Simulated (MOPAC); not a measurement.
# CH7BFNSi: frequency calculation (part 1 of 4)

CH7BFNSi, computed with PM6-D3H4, closed shell, dispersion D3H4 (MOPAC 23.2.5).

The geometry was optimised with PM6-D3H4.

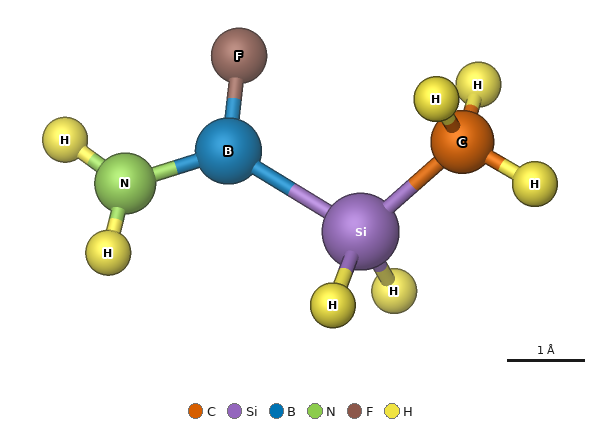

**Figure 1.** The input geometry (ball-and-stick view, seen at a tilt). Bond lengths as drawn: B–F 1.36 Å, B–N 1.41 Å, B–Si 2.08 Å, C–H 1.12 Å, C–Si 1.85 Å, H–N 1.01 Å and H–Si 1.48 Å.

## Input file (mol.mop)
```
FORCE THERMO PM6-D3H4 AUX(PRECISION=6) T=10M THREADS=1
CH7BFNSi
C[SiH2]B(N)F
C -1.894072 1 0.416409 1 -0.645754 1
Si -0.538139 1 -0.748209 1 -0.152116 1
B 1.041306 1 0.296094 1 0.718013 1
N 2.418286 1 -0.013717 1 0.657891 1
F 0.759260 1 1.407851 1 1.451754 1
H -1.523994 1 1.143927 1 -1.410139 1
H -2.767429 1 -0.138827 1 -1.066821 1
H -2.230717 1 0.994155 1 0.253806 1
H -0.011249 1 -1.480107 1 -1.329515 1
H -1.015156 1 -1.743012 1 0.839191 1
H 3.124645 1 0.541185 1 1.124441 1
H 2.742824 1 -0.815695 1 0.139311 1
```

Machine: 1 thread of Arm Neoverse V2, 128 GiB of memory available, shared host.

Launch command:
```bash
mopac mol.mop
```

## Log
```
MOPAC v23.2.5
PM6-D3H4 CALCULATION RESULTS

 *  PM6-D3H4   - CORRECT DISPERSION AND HYDROGEN BOND TERMS USING THE D3H4 METHOD
 *  FORCE      - FORCE CALCULATION SPECIFIED
 *  THREADS=1  - MULTI-THREADING NOT USED
 *  AUX        - OUTPUT AUXILIARY INFORMATION
 *  THERMO     - THERMODYNAMIC QUANTITIES TO BE CALCULATED
FORCE THERMO PM6-D3H4 AUX(PRECISION=6) T=10M THREADS=1
 CH7BFNSi
 C[SiH2]B(N)F
   ATOM   CHEMICAL          X               Y               Z
  NUMBER   SYMBOL      (ANGSTROMS)     (ANGSTROMS)     (ANGSTROMS)

     1       C         -1.89407200  *   0.41640900  *  -0.64575400  *
     2      Si         -0.53813900  *  -0.74820900  *  -0.15211600  *
     3       B          1.04130600  *   0.29609400  *   0.71801300  *
     4       N          2.41828600  *  -0.01371700  *   0.65789100  *
     5       F          0.75926000  *   1.40785100  *   1.45175400  *
     6       H         -1.52399400  *   1.14392700  *  -1.41013900  *
     7       H         -2.76742900  *  -0.13882700  *  -1.06682100  *
     8       H         -2.23071700  *   0.99415500  *   0.25380600  *
     9       H         -0.01124900  *  -1.48010700  *  -1.32951500  *
    10       H         -1.01515600  *  -1.74301200  *   0.83919100  *
    11       H          3.12464500  *   0.54118500  *   1.12444100  *
    12       H          2.74282400  *  -0.81569500  *   0.13931100  *

          CARTESIAN COORDINATES

    NO.       ATOM           X           Y           Z

     1         C         -1.8941      0.4164     -0.6458
     2        Si         -0.5381     -0.7482     -0.1521
     3         B          1.0413      0.2961      0.7180
     4         N          2.4183     -0.0137      0.6579
     5         F          0.7593      1.4079      1.4518
     6         H         -1.5240      1.1439     -1.4101
     7         H         -2.7674     -0.1388     -1.0668
     8         H         -2.2307      0.9942      0.2538
     9         H         -0.0112     -1.4801     -1.3295
    10         H         -1.0152     -1.7430      0.8392
    11         H          3.1246      0.5412      1.1244
    12         H          2.7428     -0.8157      0.1393

           Empirical Formula: C H7 N Si B F  =    12 atoms

      MOLECULAR POINT GROUP   :   C1

      RHF CALCULATION, NO. OF DOUBLY OCCUPIED LEVELS = 15

          HEAT OF FORMATION =     -83.144611 KCALS/MOLE

          CARTESIAN COORDINATE DERIVATIVES

   NUMBER  ATOM         X            Y            Z

     1       C     -0.001897    -0.000552     0.001560
     2      Si     -0.001128    -0.002752     0.000958
     3       B      0.003354     0.004264    -0.002524
     4       N     -0.002473    -0.002551     0.003348
     5       F      0.002895    -0.001469    -0.001349
     6       H      0.001472    -0.004179     0.004217
     7       H      0.002372     0.005394    -0.003011
     8       H      0.002290    -0.001154    -0.003799
     9       H     -0.000911     0.001485     0.002684
    10       H     -0.001575     0.001324    -0.002236
    11       H     -0.000821    -0.000657     0.000485
    12       H     -0.003579     0.000846    -0.000333

 DIPOLE           X         Y         Z       TOTAL
 POINT-CHG.     2.014    -2.346    -1.381     3.387
 HYBRID        -0.666     1.368    -0.047     1.522
 SUM            1.348    -0.978    -1.428     2.194

          GRADIENT NORM =   0.01499

          MOLECULAR WEIGHT =   90.97

          ROTATIONAL CONSTANTS IN CM(-1)

          A =    0.20958665   B =    0.07272822   C =    0.05777016

           PRINCIPAL MOMENTS OF INERTIA IN UNITS OF 10**(-40)*GRAM-CM**2

          A =      133.5617   B =      384.8953   C =      484.5538

          ORIENTATION OF MOLECULE IN FORCE CALCULATION

    NO.       ATOM         X         Y         Z

     1          C      -1.9856   -1.2567   -0.0263
     2         Si      -0.1313   -1.2567   -0.0263
     3          B       0.5994    0.6948   -0.0263
     4          N       1.7849    1.1728   -0.6278
     5          F      -0.1097    1.6541    0.6300
     6          H      -2.3754   -0.7628   -0.9507
     7          H      -2.3876   -2.2979    0.0253
     8          H      -2.3552   -0.6806    0.8613
     9          H       0.4002   -1.9459   -1.2271
    10          H       0.4086   -1.9353    1.1771
    11          H       2.0771    2.1400   -0.5679
    12          H       2.3878    0.5493   -1.1428

    FIRST DERIVATIVES WILL BE USED IN THE CALCULATION OF SECOND DERIVATIVES

          ESTIMATED TIME TO COMPLETE CALCULATION =        0.56 SECONDS

    FOR POINT-GROUP C1   THERE ARE   1 UNIQUE SYMMETRY FUNCTIONS.

 STEP:   1 TIME =     0.00 SECS, INTEGRAL =      0.00 TIME LEFT:    599.99
 STEP:   2 TIME =     0.00 SECS, INTEGRAL =      0.01 TIME LEFT:    599.98
 STEP:   3 TIME =     0.00 SECS, INTEGRAL =      0.01 TIME LEFT:    599.98
 STEP:   4 TIME =     0.01 SECS, INTEGRAL =      0.02 TIME LEFT:    599.97
 STEP:   5 TIME =     0.00 SECS, INTEGRAL =      0.02 TIME LEFT:    599.97
 STEP:   6 TIME =     0.01 SECS, INTEGRAL =      0.03 TIME LEFT:    599.96
 STEP:   7 TIME =     0.00 SECS, INTEGRAL =      0.04 TIME LEFT:    599.96
 STEP:   8 TIME =     0.00 SECS, INTEGRAL =      0.04 TIME LEFT:    599.95
 STEP:   9 TIME =     0.00 SECS, INTEGRAL =      0.04 TIME LEFT:    599.95
 STEP:  10 TIME =     0.00 SECS, INTEGRAL =      0.05 TIME LEFT:    599.95
 STEP:  11 TIME =     0.01 SECS, INTEGRAL =      0.05 TIME LEFT:    599.94
 STEP:  12 TIME =     0.00 SECS, INTEGRAL =      0.06 TIME LEFT:    599.93
 STEP:  13 TIME =     0.01 SECS, INTEGRAL =      0.07 TIME LEFT:    599.93
 STEP:  14 TIME =     0.00 SECS, INTEGRAL =      0.07 TIME LEFT:    599.92
 STEP:  15 TIME =     0.00 SECS, INTEGRAL =      0.07 TIME LEFT:    599.92
 STEP:  16 TIME =     0.00 SECS, INTEGRAL =      0.08 TIME LEFT:    599.91
 STEP:  17 TIME =     0.01 SECS, INTEGRAL =      0.09 TIME LEFT:    599.91
 STEP:  18 TIME =     0.00 SECS, INTEGRAL =      0.09 TIME LEFT:    599.90
 STEP:  19 TIME =     0.00 SECS, INTEGRAL =      0.09 TIME LEFT:    599.90
 STEP:  20 TIME =     0.00 SECS, INTEGRAL =      0.10 TIME LEFT:    599.89
 STEP:  21 TIME =     0.00 SECS, INTEGRAL =      0.10 TIME LEFT:    599.89
 STEP:  22 TIME =     0.00 SECS, INTEGRAL =      0.11 TIME LEFT:    599.89
 STEP:  23 TIME =     0.00 SECS, INTEGRAL =      0.11 TIME LEFT:    599.88
 STEP:  24 TIME =     0.00 SECS, INTEGRAL =      0.11 TIME LEFT:    599.88
 STEP:  25 TIME =     0.00 SECS, INTEGRAL =      0.12 TIME LEFT:    599.88
 STEP:  26 TIME =     0.00 SECS, INTEGRAL =      0.12 TIME LEFT:    599.87
 STEP:  27 TIME =     0.00 SECS, INTEGRAL =      0.12 TIME LEFT:    599.87
 STEP:  28 TIME =     0.00 SECS, INTEGRAL =      0.13 TIME LEFT:    599.86
 STEP:  29 TIME =     0.00 SECS, INTEGRAL =      0.13 TIME LEFT:    599.86
 STEP:  30 TIME =     0.00 SECS, INTEGRAL =      0.14 TIME LEFT:    599.86
 STEP:  31 TIME =     0.00 SECS, INTEGRAL =      0.14 TIME LEFT:    599.85
 STEP:  32 TIME =     0.01 SECS, INTEGRAL =      0.15 TIME LEFT:    599.84
 STEP:  33 TIME =     0.00 SECS, INTEGRAL =      0.15 TIME LEFT:    599.84
 STEP:  34 TIME =     0.01 SECS, INTEGRAL =      0.16 TIME LEFT:    599.83
 STEP:  35 TIME =     0.00 SECS, INTEGRAL =      0.16 TIME LEFT:    599.83
 STEP:  36 TIME =     0.01 SECS, INTEGRAL =      0.17 TIME LEFT:    599.82

(To convert to Hartree/Bohr^2, multiply by (10^(-21) x N x a0^2)/(4.184 x 627.51) =  0.0642)

           FORCE MATRIX IN MILLIDYNES/ANGSTROM

                  C  1      Si  2       B  3       N  4       F  5       H  6
 ------------------------------------------------------------------------------
     C    1   9.712801
    Si    2   2.821524   7.774192
     B    3   0.147871   1.602846  10.231325
     N    4   0.105676   0.173608   5.549155  12.060086
     F    5   0.069164   0.294390   5.296919   0.934754   6.103206
     H    6   3.403903   0.429429   0.021199   0.016824   0.011454   4.177696
     H    7   3.395469   0.434294   0.024338   0.010798   0.005321   0.557960
     H    8   3.386321   0.437578   0.026548   0.020643   0.019434   0.558024
     H    9   0.238320   2.531136   0.122111   0.028846   0.057864   0.020434
     H   10   0.236718   2.522474   0.144473   0.047406   0.035934   0.036132
     H   11   0.025187   0.087113   0.531739   3.950676   0.074702   0.004601
     H   12   0.019704   0.066026   0.465855   4.036411   0.123759   0.003455

                  H  7       H  8       H  9       H 10       H 11       H 12
 ------------------------------------------------------------------------------
     H    7   4.172558
     H    8   0.554546   4.156926
     H    9   0.022757   0.036713   2.585689
     H   10   0.023059   0.020447   0.195364   2.579453
     H   11   0.003370   0.003405   0.011105   0.016496   4.568604
     H   12   0.002591   0.003077   0.008298   0.008736   0.702949   4.628956

          HEAT OF FORMATION =     -83.144611 KCALS/MOLE

          ZERO POINT ENERGY      49.685 KCAL/MOL

           NORMAL COORDINATE ANALYSIS (Total motion = 1 Angstrom)

   Root No.       1         2         3         4         5         6         7         8

                 1 A       2 A       3 A       4 A       5 A       6 A       7 A       8 A

                  15.2     114.6     119.1     215.6     306.9     337.4     474.1     509.0

           1   -0.0010    0.0194   -0.0009    0.0313    0.0240   -0.0073    0.0016   -0.0225
           2   -0.0012    0.1020    0.0090    0.0313    0.0127   -0.0076    0.0004   -0.0130
           3    0.0733    0.0052    0.0060   -0.0067    0.0043   -0.0049    0.0035    0.0009
           4   -0.0013    0.0191   -0.0007    0.0280    0.0188   -0.0047    0.0010   -0.0077
           5    0.0010   -0.0249   -0.0007   -0.0178    0.0535    0.0404    0.0013   -0.0500
           6   -0.0372    0.0117   -0.0107   -0.0122   -0.0060    0.0108    0.0222    0.0020
           7    0.0019    0.0149    0.0025   -0.0358   -0.0407    0.0634   -0.0176    0.0402
           8   -0.0001   -0.0262   -0.0022    0.0029    0.0197   -0.0121    0.0012    0.1029
           9   -0.0043   -0.0051   -0.0061    0.0556   -0.0529    0.0652   -0.0334   -0.0043
          10    0.0358   -0.0116    0.0038   -0.0420    0.0154    0.0112    0.0055    0.0795
          11   -0.0058    0.0332    0.0108   -0.0608   -0.0687   -0.0102   -0.0005    0.0178
          12    0.0578   -0.0079    0.0074   -0.0057   -0.0039   -0.0346    0.0110   -0.0385
          13   -0.0299   -0.0402   -0.0025   -0.0141   -0.0433   -0.0297    0.0038   -0.0581
          14    0.0045   -0.0597   -0.0146    0.0525   -0.0441   -0.0353   -0.0053    0.0210
          15   -0.0453   -0.0139    0.0076    0.0064    0.0314   -0.0082   -0.0037    0.0379
          16   -0.0552    0.0654   -0.0165    0.0549    0.0006   -0.0176    0.1330    0.0232
          17    0.0259    0.1733   -0.2427    0.0232    0.0170   -0.0475   -0.0003    0.0138
          18    0.1103    0.0230   -0.1205   -0.0221    0.0169   -0.0213   -0.0606   -0.0057
          19    0.0021   -0.0697   -0.0047   -0.0224    0.0451    0.0652   -0.0150   -0.0992
          20   -0.0026    0.1357    0.0249    0.0554    0.0043   -0.0382    0.0054    0.0202
          21    0.0667   -0.0378    0.3000    0.0273   -0.0021   -0.0026   -0.0443   -0.0043
          22    0.0506    0.0643    0.0182    0.0617    0.0281   -0.0707   -0.1143    0.0032
          23   -0.0263    0.1000    0.2518    0.0793   -0.0045   -0.0246    0.0080    0.0131
          24    0.1111    0.0262   -0.1423   -0.0237    0.0183   -0.0237   -0.0576   -0.0050
          25   -0.0709   -0.0074   -0.0096    0.0255    0.0509   -0.0337   -0.1062   -0.0369
          26    0.0474   -0.0603   -0.0138    0.0805   -0.0380    0.1661    0.1148   -0.0632
          27   -0.0947    0.0208   -0.0069   -0.0705    0.0609   -0.0763   -0.0932   -0.0047
          28    0.0705   -0.0156    0.0034    0.0431    0.0405   -0.0077    0.1244   -0.0141
          29   -0.0447   -0.0368    0.0092   -0.1133    0.1820   -0.1124   -0.1012   -0.0707
          30   -0.0951    0.0202   -0.0068   -0.0735    0.0584   -0.0744   -0.0940   -0.0060
          31    0.0353   -0.0644   -0.0000   -0.0122    0.1323   -0.0315    0.0335    0.2133
          32   -0.0064    0.0495    0.0109   -0.0655   -0.1085    0.0091   -0.0131   -0.0234
          33    0.0701   -0.0142    0.0239   -0.0814    0.0355   -0.1554    0.0816   -0.1052
          34    0.0617    0.0228    0.0076   -0.0683   -0.0684    0.0405   -0.0627   -0.0496
          35   -0.0093    0.0615    0.0211   -0.1139   -0.1195   -0.0517    0.0392   -0.0880
          36    0.0924   -0.0014   -0.0004    0.0259   -0.0449    0.0480   -0.1162   -0.0689

   Root No.       9        10        11        12        13        14        15        16

                 9 A      10 A      11 A      12 A      13 A      14 A      15 A      16 A

                 524.9     586.1     601.4     627.6     758.9     770.3     833.8     902.3

           1   -0.0008   -0.0004   -0.0009    0.0102    0.0057    0.1238    0.0291    0.0014
           2   -0.0020   -0.0045   -0.0127    0.0370   -0.0001   -0.0213    0.0318    0.0015
           3    0.0067   -0.0122   -0.0012   -0.0008   -0.0540    0.0038    0.0021    0.0005
           4   -0.0006   -0.0005   -0.0028    0.0052   -0.0038   -0.0586   -0.0355   -0.0026
           5   -0.0030    0.0001    0.0017   -0.0080   -0.0009    0.0079   -0.0291    0.0012
           6    0.0016    0.0149    0.0049    0.0026    0.0227   -0.0014   -0.0004   -0.0007
           7   -0.0186   -0.0275    0.0124   -0.0099    0.0010    0.0027    0.0034    0.0110
           8    0.0115    0.0127   -0.0049    0.0073   -0.0007    0.0005   -0.0041   -0.0208
           9   -0.0317   -0.0553    0.0158   -0.0126   -0.0008   -0.0011    0.0043   -0.0106
          10   -0.0053    0.0121   -0.0252   -0.0052   -0.0003    0.0038    0.0096    0.0395
          11    0.0034   -0.0003    0.0125    0.0020    0.0010    0.0025    0.0074   -0.0553
          12   -0.0135    0.0096   -0.0467   -0.0087   -0.0019   -0.0009   -0.0034   -0.0373
          13    0.0072    0.0068   -0.0020   -0.0017   -0.0006   -0.0025   -0.0025   -0.0367
          14   -0.0019   -0.0077   -0.0022    0.0044    0.0006    0.0022    0.0009    0.0360
          15    0.0176    0.0080   -0.0060    0.0040    0.0002    0.0021    0.0010    0.0306
          16    0.0985   -0.0873    0.0192   -0.1088   -0.2169    0.2102   -0.0246    0.0019
          17    0.0068    0.0057    0.0191   -0.0507   -0.0068    0.0168   -0.0072    0.0005
          18   -0.0374    0.0363    0.0051    0.0112    0.0508   -0.0261    0.0030   -0.0004
          19   -0.0288   -0.0304   -0.0881    0.2566    0.0177    0.0569    0.1793    0.0088
          20    0.0086    0.0112    0.0267   -0.0732   -0.0020    0.0012   -0.0386   -0.0017
          21   -0.0306    0.0329    0.0085    0.0014    0.0240   -0.0012   -0.0013   -0.0005
          22   -0.0736    0.1173    0.0650   -0.1112    0.2213    0.1797   -0.0522   -0.0025
          23    0.0056    0.0114    0.0208   -0.0494    0.0108    0.0184   -0.0084    0.0004
          24   -0.0340    0.0359    0.0099   -0.0051    0.0451    0.0149   -0.0062   -0.0005
          25   -0.0852    0.1546    0.0862   -0.0704   -0.1956   -0.1529    0.2166    0.0334
          26   -0.0327    0.1880    0.0932   -0.0712   -0.0229   -0.0432    0.2138   -0.0221
          27   -0.0199   -0.0235   -0.0070    0.0031   -0.0495   -0.0086   -0.0219    0.0276
          28    0.1123   -0.1314   -0.0183   -0.1001    0.2025   -0.1715    0.1909    0.0306
          29    0.0438   -0.1685   -0.0285   -0.1230    0.0345   -0.0429    0.2020   -0.0193
          30   -0.0239   -0.0214   -0.0057   -0.0128   -0.0509    0.0151    0.0221   -0.0258
          31   -0.0449   -0.0453    0.2012    0.0562    0.0082    0.0017    0.0182   -0.2732
          32    0.0199    0.0222   -0.0796   -0.0218   -0.0028    0.0036    0.0037    0.0439
          33   -0.0911   -0.0751    0.3369    0.0745    0.0141   -0.0129   -0.0249    0.1746
          34    0.1840    0.0409    0.0789    0.0214    0.0047   -0.0010   -0.0072    0.2813
          35   -0.0795   -0.0075   -0.0268   -0.0175   -0.0012   -0.0011   -0.0076    0.2602
          36    0.3081    0.0521    0.1228    0.0456    0.0065   -0.0025   -0.0040   -0.1078

   Root No.      17        18        19        20        21        22        23        24

                17 A      18 A      19 A      20 A      21 A      22 A      23 A      24 A

                 910.6    1222.6    1293.0    1311.4    1313.9    1345.4    1653.2    2103.5

           1    0.0094   -0.0017   -0.0795   -0.0051   -0.0036    0.0056    0.0006    0.0016
           2   -0.0003    0.0039    0.0025   -0.0010   -0.0479    0.0095    0.0001   -0.0001
           3    0.0003   -0.0001    0.0033   -0.0490    0.0012    0.0003   -0.0001   -0.0000
           4   -0.0238   -0.0071    0.0047    0.0003    0.0005   -0.0028   -0.0009   -0.0134
           5    0.0166   -0.0137    0.0002   -0.0000    0.0010   -0.0045   -0.0006    0.0154
           6   -0.0002   -0.0005   -0.0000    0.0011   -0.0000    0.0005    0.0003   -0.0032
           7    0.0027    0.0083    0.0051    0.0007    0.0153    0.1913    0.0214   -0.0003
           8    0.0040    0.2282   -0.0067   -0.0002    0.0008    0.0052    0.0060   -0.0021
           9    0.0026    0.0496   -0.0045   -0.0007   -0.0089   -0.1143   -0.0115   -0.0003
          10   -0.0035   -0.0476   -0.0014   -0.0003   -0.0073   -0.0888   -0.0594    0.0003
          11    0.0058   -0.0635    0.0011   -0.0000   -0.0026   -0.0308   -0.0222    0.0008
          12    0.0045    0.0134    0.0011    0.0001    0.0039    0.0462    0.0304    0.0000
          13    0.0042    0.0454   -0.0020   -0.0001   -0.0016   -0.0243   -0.0013   -0.0001
          14   -0.0048   -0.0721    0.0031    0.0002    0.0023    0.0329    0.0009    0.0005
          15   -0.0040   -0.0446    0.0019    0.0001    0.0017    0.0225    0.0010    0.0002
          16    0.0138    0.0238    0.2660    0.1278   -0.0421   -0.0115   -0.0015    0.0017
          17    0.0037    0.0005    0.0223    0.2099    0.3153   -0.0669   -0.0011    0.0017
          18   -0.0026   -0.0094   -0.1072    0.0441    0.1923   -0.0317    0.0001   -0.0023
          19    0.0049    0.0421    0.2603    0.0179    0.1260   -0.0388   -0.0013    0.0001
          20   -0.0006   -0.0123   -0.1082    0.0144   -0.0616    0.0173    0.0007   -0.0004
          21    0.0001   -0.0000   -0.0220    0.4304    0.0101   -0.0056   -0.0000   -0.0000
          22    0.0131    0.0265    0.2821   -0.0941   -0.0518   -0.0134   -0.0012    0.0018
          23    0.0040    0.0023    0.0554   -0.2127    0.2905   -0.0605   -0.0012    0.0019
          24    0.0025    0.0084    0.0909    0.0848   -0.2167    0.0364    0.0002    0.0020
          25    0.2388    0.0057    0.0064   -0.0083   -0.0051    0.0151    0.0025    0.1528
          26   -0.2382    0.0054    0.0014   -0.0010   -0.0033    0.0194    0.0038   -0.1913
          27    0.2576   -0.0150    0.0002   -0.0021   -0.0002   -0.0083    0.0007   -0.3479
          28    0.2330    0.0144    0.0050    0.0090   -0.0063    0.0061    0.0023    0.1961
          29   -0.2371    0.0191    0.0003    0.0009   -0.0040    0.0070    0.0010   -0.2398
          30   -0.2537    0.0182   -0.0004   -0.0023    0.0002    0.0025   -0.0011    0.4385
          31    0.0185   -0.2508    0.0061    0.0002   -0.0114   -0.1390    0.3645    0.0031
          32   -0.0007    0.0074   -0.0009   -0.0002   -0.0014   -0.0214   -0.0968    0.0009
          33   -0.0203    0.1543   -0.0039    0.0008    0.0049    0.0799   -0.2426   -0.0019
          34   -0.0295    0.0719   -0.0063   -0.0003   -0.0126   -0.1668    0.2714    0.0005
          35   -0.0220    0.1081   -0.0065   -0.0007   -0.0097   -0.1298    0.3373   -0.0007
          36    0.0036   -0.0174    0.0024    0.0007    0.0050    0.0690   -0.0813   -0.0005

   Root No.      25        26        27        28        29        30

                25 A      26 A      27 A      28 A      29 A      30 A

                2112.6    2648.8    2655.3    2782.4    2820.7    2884.2
```

Timing: the MOPAC run behind this (12 atoms in its input) took 0.26 s of wall time on one thread of Arm Neoverse V2. The machine was shared with other jobs, which can slow a run.
